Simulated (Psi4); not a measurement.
# ZrClF3 (SMILES [F][Zr]([F])([F])[Cl]): a chain of runs, part 2 of 3

Psi4 1.11. The steps go on from the part before.

## 3. A geometry optimisation at PBE0-D4/def2-TZVP (density fitting, core potential) (run 2)

Contents of clf3zr.dat:

```
memory 4400 MB

molecule {
  0 1
  F     -0.685801    -0.617417     1.680366
  Zr     0.051276    -0.153783    -0.011644
  F      1.891564    -0.638109    -0.038356
  F     -0.867911    -1.125103    -1.364546
  Cl    -0.194011     2.160797    -0.372425
  units angstrom
  symmetry c1
}

set basis def2-TZVP
set scf_type df
set geom_maxiter 50
set max_force_g_convergence 0.0002

opt("pbe0-d4")
print_variables()
```

Started as:

```console
psi4 -i clf3zr.dat -o clf3zr.out -n 2
```

clf3zr.out:

```text
Psi4 1.11 release

gradient() will perform analytic gradient computation.

   => Loading Basis Set <=

    Name: DEF2-TZVP
    Role: ORBITAL
    Keyword: BASIS

    !!!  WARNING: ECP capability is in beta. Please check occupations closely.  !!!

   => PBE0-D4(BJ,EEQ)ATM: Empirical Dispersion <=

        a1 =       0.400856
        a2 =       5.029288
       alp =      16.000000
        s6 =       1.000000
        s8 =       1.200655
        s9 =       1.000000
        ga =       3.000000
        gc =       2.000000
        wf =       6.000000

         ---------------------------------------------------------
                                   SCF
                              RKS Reference
                        2 Threads,   4196 MiB Core
         ---------------------------------------------------------

  ==> Geometry <==

    Molecular point group: c1
    Full point group: C1

    Geometry (in Angstrom), charge = 0, multiplicity = 1:

       Center              X                  Y                   Z               Mass
    ------------   -----------------  -----------------  -----------------  -----------------
         F           -0.709137936536    -0.708178207869     1.728745679563    18.998403162730
         ZR           0.027939063464    -0.244544207869     0.036735679563    89.904697700000
         F            1.868227063464    -0.728870207869     0.010023679563    18.998403162730
         F           -0.891247936536    -1.215864207869    -1.316166320437    18.998403162730
         CL          -0.217347936536     2.070035792131    -0.324045320437    34.968852682000

  Running in c1 symmetry.

  Rotational constants: A =      0.09253  B =      0.05662  C =      0.05652 [cm^-1]
  Rotational constants: A =   2773.88645  B =   1697.50864  C =   1694.40290 [MHz]
  Nuclear repulsion =  246.904044762204279

  Charge       = 0
  Multiplicity = 1
  Electrons    = 56
  Nalpha       = 28
  Nbeta        = 28

  ==> Algorithm <==

  SCF Algorithm Type is DF.
  DIIS enabled.
  MOM disabled.
  Fractional occupation disabled.
  Guess Type is SAD.
  Energy threshold   = 1.00e-08
  Density threshold  = 1.00e-08
  Integral threshold = 1.00e-12

  ==> Primary Basis <==

  Basis Set: DEF2-TZVP
    Blend: DEF2-TZVP
    Number of shells: 60
    Number of basis functions: 170
    Number of Cartesian functions: 196
    Spherical Harmonics?: true
    Max angular momentum: 3

  Core potential: DEF2-TZVP
    Number of shells: 4
    Number of ECP primitives: 14
    Number of ECP core electrons: 28
    Max angular momentum: 3

  ==> DFT Potential <==

   => LibXC <=

    Version 7.1.2

   => Composite Functional: PBE0-D4BJEEQATM <=

    PBE0-d4bjeeqatm Hyb-GGA Exchange-Correlation Functional

    Deriv               =              1
    GGA                 =           TRUE
    Meta                =          FALSE

    Exchange Hybrid     =           TRUE
    MP2 Hybrid          =          FALSE

   => Exchange Functionals <=

    0.7500   Perdew, Burke & Ernzerhof

   => Exact (HF) Exchange <=

    0.2500               HF

   => Correlation Functionals <=

    1.0000   Perdew, Burke & Ernzerhof

   => LibXC Density Thresholds  <==

    XC_HYB_GGA_XC_PBEH:  1.00E-15

   => Molecular Quadrature <=

    Radial Scheme          =       TREUTLER
    Pruning Scheme         =           NONE
    Nuclear Scheme         =       TREUTLER

    Blocking Scheme        =         OCTREE
    BS radius alpha        =              1
    Pruning alpha          =              1
    Radial Points          =             75
    Spherical Points       =            302
    Total Points           =         109602
    Total Blocks           =            902
    Max Points             =            256
    Max Functions          =            156
    Weights Tolerance      =       1.00E-15

   => Loading Basis Set <=

    Name: (DEF2-TZVP AUX)
    Role: JKFIT
    Keyword: DF_BASIS_SCF

  ==> Integral Setup <==

  DFHelper Memory: AOs need 0.130 GiB; user supplied 2.730 GiB.
  SCF_SUBTYPE=INCORE selected. In-core MEM_DF algorithm will be used.
  Using in-core AOs.

  ==> MemDFJK: Density-Fitted J/K Matrices <==

    J tasked:                   Yes
    K tasked:                   Yes
    wK tasked:                   No
    Memory [MiB]:              2795
    Algorithm:                 Core
    Schwarz Cutoff:           1E-12
    Mask sparsity (%):      10.2837
    Fitting Condition:        1E-10

   => Auxiliary Basis Set <=

  Basis Set: (DEF2-TZVP AUX)
    Blend: DEF2-UNIVERSAL-JKFIT
    Number of shells: 162
    Number of basis functions: 614
    Number of Cartesian functions: 818
    Spherical Harmonics?: true
    Max angular momentum: 6

  Cached 100.0% of DFT collocation blocks in 0.343 [GiB].

  Minimum eigenvalue in the overlap matrix is 6.9325706764E-03.
  Reciprocal condition number of the overlap matrix is 1.5956769472E-03.
    Using symmetric orthogonalization.

  ==> Pre-Iterations <==

  SCF Guess: Superposition of Atomic Densities via on-the-fly atomic UHF (no occupation information).

   -------------------------
    Irrep   Nso     Nmo
   -------------------------
     A        170     170
   -------------------------
    Total     170     170
   -------------------------

  ==> Iterations <==

                           Total Energy        Delta E     RMS |[F,P]|

[... 1 line left out ...]
   @DF-RKS iter   1:  -806.55513816679104   -6.70781e-01   5.42406e-03 ADIIS/DIIS
[... 2 lines left out ...]
   @DF-RKS iter   4:  -806.82761177374528   -9.72723e-03   3.22713e-04 ADIIS/DIIS
[... 2 lines left out ...]
   @DF-RKS iter   7:  -806.82879933241293   -1.44243e-05   8.43187e-06 DIIS
[... 2 lines left out ...]
   @DF-RKS iter  10:  -806.82880007853385   -8.11838e-10   5.10819e-08 DIIS
[... 2 lines left out ...]
  Energy and wave function converged.
[... 37 lines left out ...]
    Nuclear Repulsion Energy =            246.9040447622042791
[... 2 lines left out ...]
    DFT Exchange-Correlation Energy =     -49.4201181799536755
[... 2 lines left out ...]
    Total Energy =                       -806.8288000785665872
[... 16 lines left out ...]
 Dipole Z            :          2.3818278           -2.3895869           -0.0077592
[... 129 lines left out ...]
	Measures of convergence in internal coordinates in au.
[... 87 lines left out ...]
    Weights Tolerance      =       1.00E-15
[... 60 lines left out ...]
   @DF-RKS iter   0:  -806.85681961932642   -8.06857e+02   4.89540e-04
[... 2 lines left out ...]
   @DF-RKS iter   3:  -806.82912006323693   -1.19312e-04   1.61971e-05 DIIS
[... 2 lines left out ...]
   @DF-RKS iter   6:  -806.82912239533835   -2.20663e-08   3.46054e-07 DIIS
[... 2 lines left out ...]
   @DF-RKS iter   9:  -806.82912239681150   -1.44382e-11   9.56498e-09 DIIS
[... 13 lines left out ...]
  @DF-RKS Final Energy:  -806.82912239681150
[... 5 lines left out ...]
    Two-Electron Energy =                 623.9729197400370140
[... 2 lines left out ...]
    VV10 Nonlocal Energy =                  0.0000000000000000
[... 16 lines left out ...]
 Dipole Y            :        -15.7718240           15.7211001           -0.0507240
[... 91 lines left out ...]
	                                 ==> Convergence Check <==
[... 8 lines left out ...]
	  Convergence Criteria              o    2.00e-04 *             o             o             o
[... 102 lines left out ...]
   @DF-RKS iter   0:  -806.81943524029896   -8.06819e+02   1.91390e-04
[... 2 lines left out ...]
   @DF-RKS iter   3:  -806.82930588694910   -2.51036e-05   5.91589e-06 DIIS
[... 2 lines left out ...]
   @DF-RKS iter   6:  -806.82930619905699   -4.48847e-09   1.41327e-07 DIIS
[... 2 lines left out ...]
   @DF-RKS iter   9:  -806.82930619926719   -2.04636e-12   3.33295e-09 DIIS
[... 13 lines left out ...]
  @DF-RKS Final Energy:  -806.82930619926719
[... 5 lines left out ...]
    Two-Electron Energy =                 622.7918880789039804
[... 2 lines left out ...]
    VV10 Nonlocal Energy =                  0.0000000000000000
[... 16 lines left out ...]
 Dipole Y            :        -15.7897521           15.7548738           -0.0348783
[... 91 lines left out ...]
	                                 ==> Convergence Check <==
[... 8 lines left out ...]
	  Convergence Criteria              o    2.00e-04 *             o             o             o
[... 91 lines left out ...]
   @DF-RKS iter   0:  -806.82961157834700   -8.06830e+02   1.57485e-05
[... 2 lines left out ...]
   @DF-RKS iter   3:  -806.82930194472863   -3.65957e-07   6.58360e-07 DIIS
[... 2 lines left out ...]
   @DF-RKS iter   6:  -806.82930194909602   -5.62750e-11   4.33912e-08 DIIS
[... 8 lines left out ...]
    Final Occupation by Irrep:
[... 10 lines left out ...]
    One-Electron Energy =               -1629.0508890642890947
[... 2 lines left out ...]
    Empirical Dispersion Energy =          -0.0035127617384455
[... 16 lines left out ...]
 Dipole X            :          1.7032685           -1.6937372            0.0095313
[... 44 lines left out ...]
    Weights Tolerance      =       1.00E-15
[... 54 lines left out ...]
	   Step    Total Energy     Delta E     Max Force     RMS Force      Max Disp      RMS Disp
[... 108 lines left out ...]
                           Total Energy        Delta E     RMS |[F,P]|
[... 3 lines left out ...]
   @DF-RKS iter   2:  -806.82929739462350    2.95749e-08   3.63074e-06 DIIS
[... 2 lines left out ...]
   @DF-RKS iter   5:  -806.82929752448979   -2.56023e-10   6.00936e-08 DIIS
[... 2 lines left out ...]
  Energy and wave function converged.
[... 37 lines left out ...]
    Nuclear Repulsion Energy =            248.8283510547330764
[... 2 lines left out ...]
    DFT Exchange-Correlation Energy =     -49.4377190401512649
[... 2 lines left out ...]
    Total Energy =                       -806.8292975245435628
[... 16 lines left out ...]
 Dipole Z            :          2.4857449           -2.4804993            0.0052456
[... 33 lines left out ...]
    Blocking Scheme        =         OCTREE
    BS radius alpha        =              1
    Pruning alpha          =              1
    Radial Points          =             75
    Spherical Points       =            302
    Total Points           =         109628
    Total Blocks           =            904
    Max Points             =            256
    Max Functions          =            154
    Weights Tolerance      =       1.00E-15

  -Total Gradient:
     Atom            X                  Y                   Z
    ------   -----------------  -----------------  -----------------
       1       -0.000031121807    -0.000030311325    -0.000122627544
       2        0.000026225609     0.000027507531    -0.000017650669
       3        0.000043210347    -0.000010683916     0.000068859785
       4        0.000093377344     0.000001965880     0.000122021007
       5       -0.000064201711     0.000001889429     0.000058112894

	total time  =          3 seconds =       0.05 minutes

    			-----------------------------------------

    			 OPTKING 3.0: for geometry optimizations

    			        with contributions from

    			-----------------------------------------

	                            ===> Fragment 1 <==

	 Z (Atomic Numbers)          Masses                          Geom
	       9.000000            18.998403         -1.32820529 -1.33110440  3.24447240
	      40.000000            89.904698          0.04860080 -0.46032582  0.07238029
	       9.000000            18.998403          3.49938009 -1.36034870  0.01313301
	       9.000000            18.998403         -1.66529433 -2.27906102 -2.47144689
	      17.000000            34.968853         -0.39979468  3.88395027 -0.61320525

	 - Coordinate -           - BOHR/RAD -       - ANG/DEG -
	 R(1,2)           =         3.565953           1.887021
	 R(2,3)           =         3.566711           1.887422
	 R(2,4)           =         3.565991           1.887041
[... 18 lines of this table left out ...]
	 O(5,2,3,4)       =         0.940225          53.870934

	        --- Internal Coordinate Step in ANG or DEG, aJ/ANG or AJ/DEG ---
	-------------------------------------------------------------------------------
	           Coordinate      Previous         Force          Change          New
	           ----------      --------        ------          ------        ------
	               R(1,2)       1.88702        0.00085        0.00026       1.88728
	               R(2,3)       1.88742       -0.00024       -0.00026       1.88717
	               R(2,4)       1.88704        0.00092        0.00034       1.88738
[... 18 lines of this table left out ...]
	           O(5,2,3,4)      53.87093        0.00000        0.13335      54.00429
	-------------------------------------------------------------------------------

	                                 ==> Convergence Check <==

	Measures of convergence in internal coordinates in au.

	Criteria marked as inactive (o), active & met (*), and active & unmet ( ).

	----------------------------------------------------------------------------------------------
	   Step    Total Energy     Delta E     Max Force     RMS Force      Max Disp      RMS Disp
	----------------------------------------------------------------------------------------------
	  Convergence Criteria              o    2.00e-04 *             o             o             o
	----------------------------------------------------------------------------------------------
	     5    -806.82929752    4.42e-06 o    1.11e-04 *    4.47e-05 o    2.49e-03 o    1.26e-03 o  ~
	----------------------------------------------------------------------------------------------

Next Geometry in Ang
	Fragment 1 (Ang)

	    F  -0.7028280647  -0.7046105589   1.7182374742
	   Zr   0.0249914883  -0.2439461594   0.0389875058
	    F   1.8511107606  -0.7189481437   0.0064043168
	    F  -0.8807181714  -1.2058471161  -1.3088453225
	   Cl  -0.2106993997   2.0547732184  -0.3249590532

    Final optimized geometry and variables:
    Molecular point group: c1
    Full point group: C1

    Geometry (in Angstrom), charge = 0, multiplicity = 1:

    F           -0.702855973199    -0.704390114957     1.716900852221
    ZR           0.025718436495    -0.243593933454     0.038301998327
    F            1.851792194095    -0.719865530636     0.006949688154
    F           -0.881235810655    -1.206027151492    -1.307833372230
    CL          -0.211562233576     2.055297970834    -0.324494245410

  Variable Map:
  ----------------------------------------------------------------------------
  "CURRENT ENERGY"                                  =>    -806.829297524544
  "CURRENT REFERENCE ENERGY"                        =>    -806.829297524544
  "DD SOLVATION ENERGY"                             =>       0.000000000000
  "DFT FUNCTIONAL TOTAL ENERGY"                     =>    -806.825784730593
  "DFT TOTAL ENERGY"                                =>    -806.829297524544
  "DFT VV10 ENERGY"                                 =>       0.000000000000
  "DFT XC ENERGY"                                   =>     -49.437719040151
  "DISPERSION CORRECTION ENERGY"                    =>      -0.003512793950
  "GRID ELECTRONS ALPHA"                            =>      28.000007564699
  "GRID ELECTRONS BETA"                             =>      28.000007564699
  "GRID ELECTRONS TOTAL"                            =>      56.000015129398
  "NUCLEAR REPULSION ENERGY"                        =>     248.828351054733
  "ONE-ELECTRON ENERGY"                             =>   -1629.039166640292
  "OPTIMIZATION ITERATIONS"                         =>       5.000000000000
  "PBE0-D4(BJ,EEQ)ATM DISPERSION CORRECTION ENERGY" =>      -0.003512793950
  "PCM POLARIZATION ENERGY"                         =>       0.000000000000
  "PE ENERGY"                                       =>       0.000000000000
  "SCF ITERATION ENERGY"                            =>    -806.829297524544
  "SCF ITERATIONS"                                  =>       7.000000000000
  "SCF TOTAL ENERGY"                                =>    -806.829297524544
  "TWO-ELECTRON ENERGY"                             =>     622.822749895117
  "XC GRID RADIAL POINTS"                           =>      75.000000000000
  "XC GRID SPHERICAL POINTS"                        =>     302.000000000000
  "XC GRID TOTAL POINTS"                            =>  109628.000000000000

  Array Variable Map:
  ----------------------------------------------------------------------------
  "-D GRADIENT"                                     =>      -0.000071886632 ... -0.000046799390 5 by 3
  "CURRENT DIPOLE"                                  =>       0.007202892241 ... 0.005245621016 1 by 3
  "CURRENT GRADIENT"                                =>      -0.000031121807 ... 0.000058112894 5 by 3
  "DFT TOTAL GRADIENT"                              =>      -0.000031121807 ... 0.000058112894 5 by 3
  "DISPERSION CORRECTION GRADIENT"                  =>      -0.000071886632 ... -0.000046799390 5 by 3
  "PBE0-D4(BJ,EEQ)ATM DISPERSION CORRECTION GRADIENT" =>      -0.000071886632 ... -0.000046799390 5 by 3
  "SCF DIPOLE"                                      =>       0.007202892241 ... 0.005245621016 1 by 3
  "SCF TOTAL ENERGIES"                              =>    -806.829218239040 ... -806.829297524544 1 by 8
  "SCF TOTAL GRADIENT"                              =>      -0.000031121807 ... 0.000058112894 5 by 3

    Psi4 run time: 0:00:35.57

[set-up sections that repeat, and orbital energies of the middle runs, are left out above]
```

On the terminal:

```text
Optimizer: Optimization complete!
```

Wall time 37 s (2 threads of AMD EPYC 7R43 (Zen 3), shared host); peak memory 0.89 GiB.

Step by step:

```tsv
step	energy from the first frame kept (eV)	largest force (eV/Å)
0	0.0000	0.5070
1	-0.0088	0.3366
2	-0.0138	0.0289
3	-0.0137	0.0225
4	-0.0135	0.0079
```

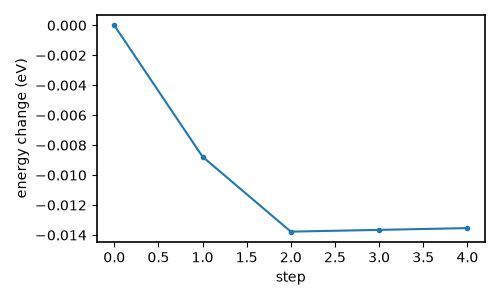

Energy along the run.

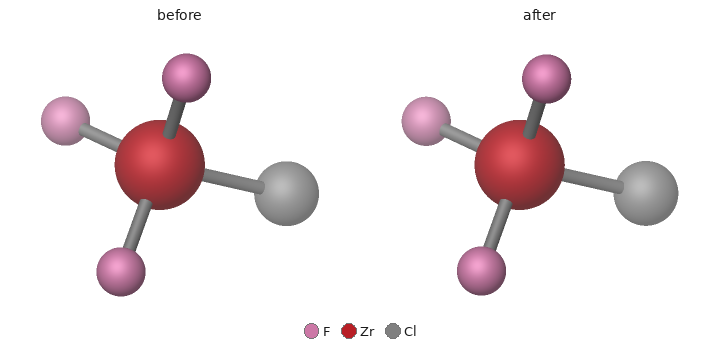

Before and after, at one scale.

After the run. Bond lengths: F1–Zr2 1.887 Å, Zr2–F3 1.887 Å, Zr2–F4 1.887 Å, Zr2–Cl5 2.339 Å. Angles: F1–Zr2–F3 109.1°, F1–Zr2–F4 108.9°, F1–Zr2–Cl5 109.8°, F3–Zr2–F4 108.9°, F3–Zr2–Cl5 110.1°, F4–Zr2–Cl5 110.0°.

Runs 3 to 5 aren't shown in full; the table further down has their settings and results.

## 4. The energy at PBE-D4/def2-TZVPP (density fitting, core potential) (run 6)

Contents of clf3zr.dat:

```
memory 4.4 GB

molecule mol {
  0 1
  F     -0.687844    -0.635256     1.658008
  Zr     0.044924    -0.153875    -0.013395
  F      1.865002    -0.650501    -0.053755
  F     -0.871918    -1.080894    -1.377674
  Cl    -0.159952     2.153434    -0.340310
  symmetry c1
}

set {
  scf_type df
  dft_radial_points 99
  dft_spherical_points 590
}

energy('pbe-d4/def2-TZVPP')
```

Started as:

```console
psi4 -n 2 clf3zr.dat clf3zr.out
```

clf3zr.out, cut to the lines that bear on the results:

```text
[...]
    !!!  WARNING: ECP capability is in beta. Please check occupations closely.  !!!
[...]
  Running in c1 symmetry.
[...]
  Nuclear repulsion =  248.830934392622623
[...]
  Multiplicity = 1
[...]
  Nalpha       = 28
  Nbeta        = 28
[...]
    Number of basis functions: 191
[...]
   @DF-RKS iter   1:  -806.56219867335733   -4.69967e-01   5.01992e-03 ADIIS/DIIS
[...]
   @DF-RKS iter  10:  -806.83779846135326   -6.23153e-08   5.78632e-07 DIIS
[...]
  @DF-RKS Final Energy:  -806.83779846135326
   => Energetics <=
    Nuclear Repulsion Energy =            248.8309343926226234
    One-Electron Energy =               -1629.1053622997058028
    Two-Electron Energy =                 638.6437394255451636
    DFT Exchange-Correlation Energy =     -65.2030216323932450
    Empirical Dispersion Energy =          -0.0040883474218601
    VV10 Nonlocal Energy =                  0.0000000000000000
    Total Energy =                       -806.8377984613532590
[...]
```

It took 12 s on 2 threads of AMD EPYC 7R43 (Zen 3), shared host; peak memory 1.4 GiB.

Runs 7 to 11 aren't shown in full; the table further down has their settings and results.

(Part 2 of 3 ends here.)
